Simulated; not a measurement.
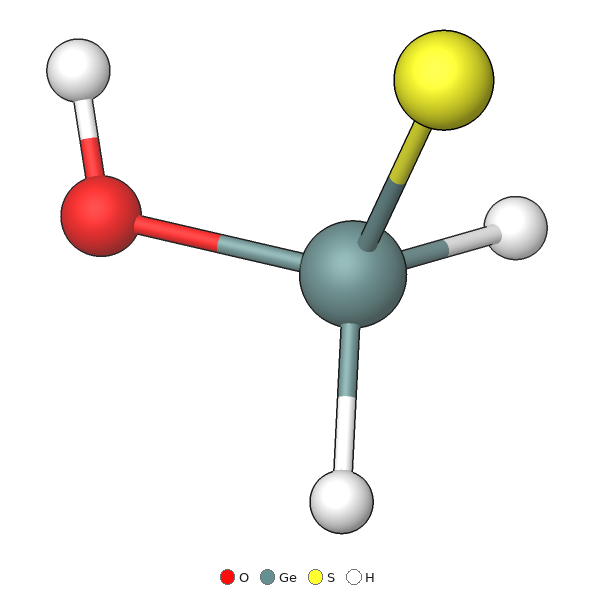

The picture shows the input geometry.

Input:

```yaml
crystal:
  periodic: [false, false, false]
  atoms:
    - {symbol: O, position_ang: [-0.517182, -1.346966, 0.002965]}
    - {symbol: Ge, position_ang: [0.356614, 0.192405, 0.137760]}
    - {symbol: S, position_ang: [-1.002584, 1.929244, 0.105204]}
    - {symbol: H, position_ang: [-1.178147, -1.335137, -0.693774]}
    - {symbol: H, position_ang: [1.287185, 0.407406, -1.072188]}
    - {symbol: H, position_ang: [1.096114, 0.089049, 1.473833]}
basis:
  gaussian: {orbitals: "6-31G*"}
magnetization: {spin_polarized: true, initial_magnetization: 1}
hamiltonian: {xc: {name: BLYP}, dispersion: d3bjatm}
md: {timestep: 1 fs, n_steps: 50, ensemble: nvt_nose_hoover, temperature: 700, initial_velocities: maxwell_boltzmann, seed: 35}
```

It was started with:

```sh
dft run in.yaml --threads 2 --pin off --events-out ev --progress --plain --max-ram 31744MiB --backend cpu
```

Result (its end):

```
mean field -69441.94157631 eV, -2551.9442834907 hartree, gradient 1.3e-6 eV, S^2 0.752369; 5 other end points of the search recorded, 0 dependent functions left out
the calculation of the forces begins
reference -69441.94188627 eV, -2551.9442948818 hartree; 30, 29 occupied and 45, 46 virtual orbitals, 844 factors
md step    50: t =    50.00 fs  T =   576.0 K  F+E_penalty+E_count = -69442.18872564 eV  E_kin = 0.297817 eV  conserved = -69441.91514701 eV  (136 SCF iters, 3 dispersion substeps)
Total energy: -69442.18903561 eV, -2551.9533774524 hartree
Atom 0 at    -0.566644    -1.357202     0.031330 Å, force    -0.461599    -0.267458    -1.099725 eV/Å
Atom 1 at     0.387096     0.175874     0.127952 Å, force    -0.911282     0.233149    -0.266318 eV/Å
Atom 2 at    -1.052840     1.982260     0.116867 Å, force     0.494676    -0.265023    -0.160276 eV/Å
Atom 3 at    -0.898818    -1.404224    -0.916946 Å, force     0.205481    -0.144621     0.964175 eV/Å
Atom 4 at     1.402935     0.112438    -1.038772 Å, force     0.192990     0.374196    -0.078602 eV/Å
Atom 5 at     0.888212     0.120489     1.549138 Å, force     0.479734     0.069758     0.640748 eV/Å
Dipole moment:     0.277385    -0.048452    -0.288975 e Å
```

The calculation finished and met its thresholds.

The run behind this (6 atoms in its input) took 1.7 min of wall time on 2 threads (processor not recorded). The program was a development build.
